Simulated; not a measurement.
Cl3H3HfO

Input file:

```
crystal:
  periodic: [false, false, false]
  atoms:
    - {symbol: Hf, position_ang: [-0.358350, 0.449244, -0.605007]}
    - {symbol: O, position_ang: [0.362057, -0.909170, 1.143569]}
    - {symbol: Cl, position_ang: [1.065371, -1.062423, -1.761705]}
    - {symbol: Cl, position_ang: [-2.557778, -0.186330, -0.142590]}
    - {symbol: Cl, position_ang: [-0.542508, 2.201135, -2.128139]}
    - {symbol: H, position_ang: [0.729921, -0.428750, 1.892049]}
    - {symbol: H, position_ang: [0.327513, 1.546783, 0.710518]}
    - {symbol: H, position_ang: [0.973873, -1.610389, 0.891405]}
basis:
  gaussian: {orbitals: def2-TZVPP}
hamiltonian: {xc: pbe0, dispersion: d4}
output: {orbitals: {seedname: orbitals}}
```

Launched as:

```sh
dft run in.yaml --threads 8 --pin off --events-out ev --progress --plain --max-ram 19148MiB
```

The product side of a reaction path; geometry: PBE0-D4/def2-TZVP; core potentials replace the inner electrons of Hf.

Computed with an electronic-structure code, RKS PBE0-D4/def2-TZVPP.

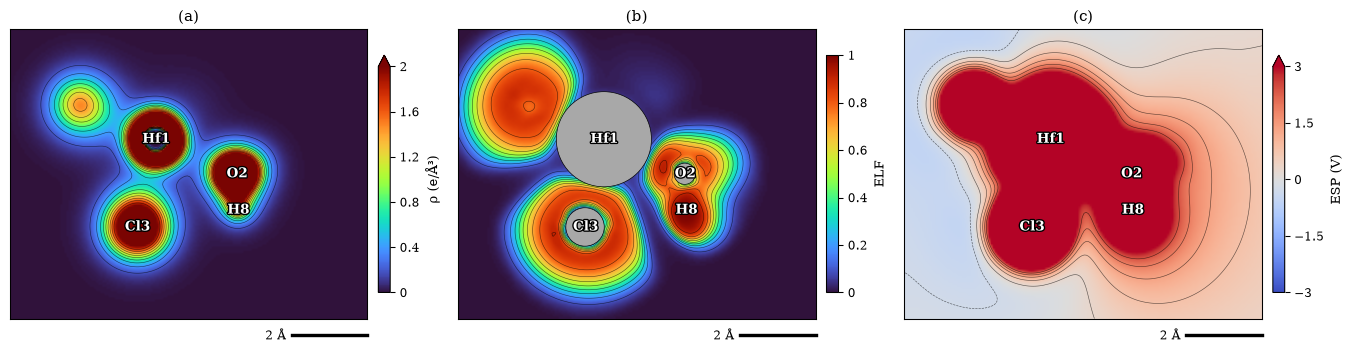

Figure 1. (a) electron density; (b) electron localisation function; (c) molecular electrostatic potential on the plane of atoms Hf1, O2 and H8. Grey discs cover the atomic cores in the ELF map.

> Interpret the plot.

The section cuts through Hf, O, Cl and H sites.
Hf–O (2.33 Å): ρ is about 0.36 e/Å³ halfway; the ELF is about 0.10 at the midpoint.
O–H (0.96 Å): ρ is about 3.8 e/Å³ halfway; the ELF climbs to about 1 towards the hydrogen, as it does in any bond to H: a covalent bond by its length.
Hf–Cl (2.38 Å): ρ is about 0.58 e/Å³ halfway; the ELF peaks at about 0.85 in the valence shell of Cl, 0.8 Å from its nucleus, and is about 0.40 at the midpoint.
In this plane, outside the dense part of the molecule, the potential is most negative (−0.6 V) near Cl5, which lies off the plane.

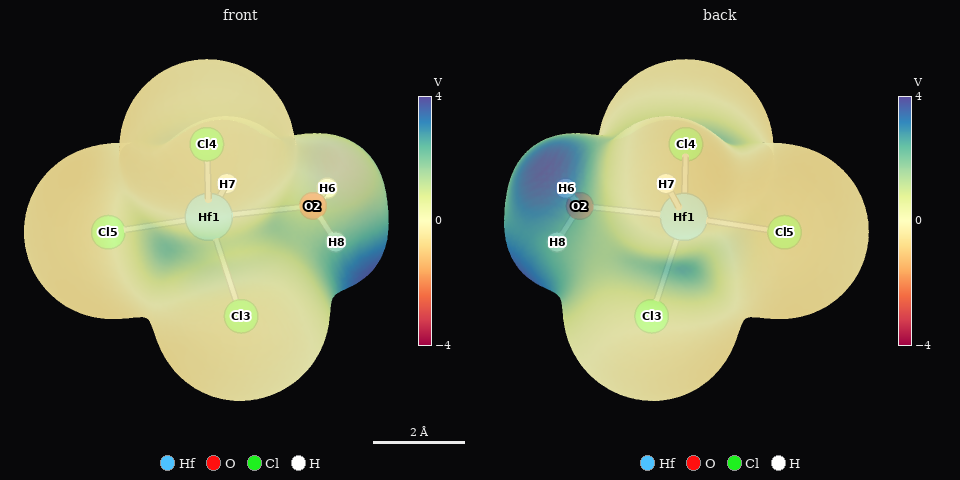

Figure 2. The molecular electrostatic potential painted on the density surface at 0.002 e/bohr³, seen from the front and from behind; red is negative and blue positive.

> Which sites attract a positive test charge, and which a negative one?

A positive charge is drawn to the negative regions and a negative charge to the positive ones. The most negative region (about −0.6 V) lies over Cl5 and H7, the most positive (about +3.8 V) over H6 and H8.

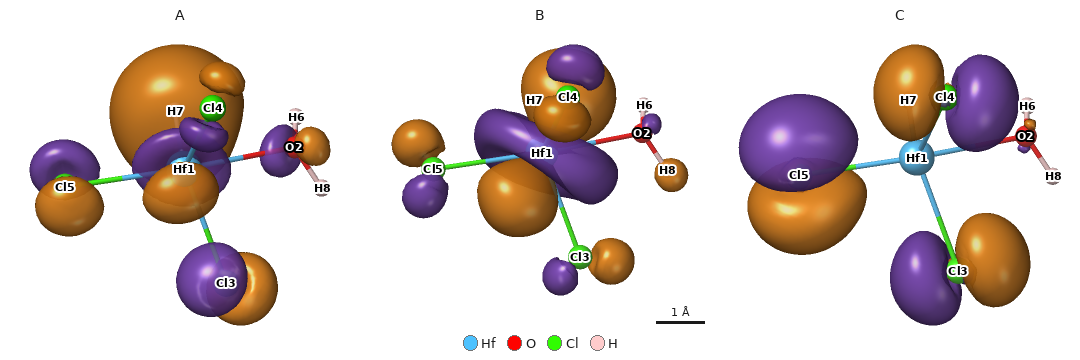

Figure 3. Three frontier orbitals at ±0.1 Å⁻³ᐟ² (orange and purple are the two phases), in no order.

> Order the three orbitals by energy and name them.

C is the HOMO−1 (−9.01 eV). By Hirshfeld shares it lies mainly on Cl5 (about 50 %), Cl4 (about 25 %) and Cl3 (about 20 %); largely a combination of lone pairs on Cl5, Cl4 and Cl3. A is the HOMO (−8.44 eV). Its weight (Hirshfeld) is mainly on H7 (about 45 %), Hf1 (about 30 %), Cl3 (about 10 %) and Cl5 (about 5 %). B is the LUMO (−1.69 eV). By Hirshfeld shares it lies mainly on Hf1 (about 70 %), Cl4 (about 10 %), Cl5 (about 5 %) and Cl3 (about 5 %).

> What is the HOMO–LUMO gap?

6.75 eV between the orbital energies.

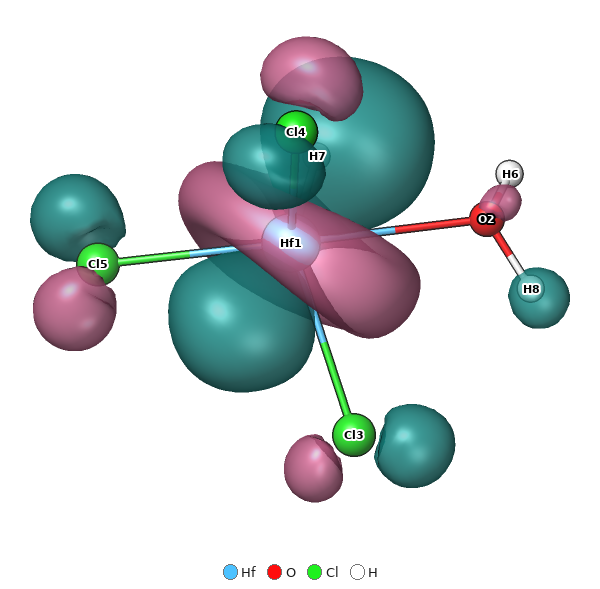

Figure 4. One frontier orbital at ±0.1 Å⁻³ᐟ² (teal and pink are the two phases), seen across its widest extent.

> Which orbital is it: HOMO or LUMO?

The LUMO, at −1.69 eV. It lies mainly on Hf1 (about 70 %), Cl4 (about 10 %), Cl5 (about 5 %) and Cl3 (about 5 %).

Time and hardware: the PBE0-D4/def2-TZVPP run behind this (8 atoms in its input) took 2.3 s of wall time on 8 threads of Arm Neoverse V2. The host was shared, so the time is rough. The program was a development build.
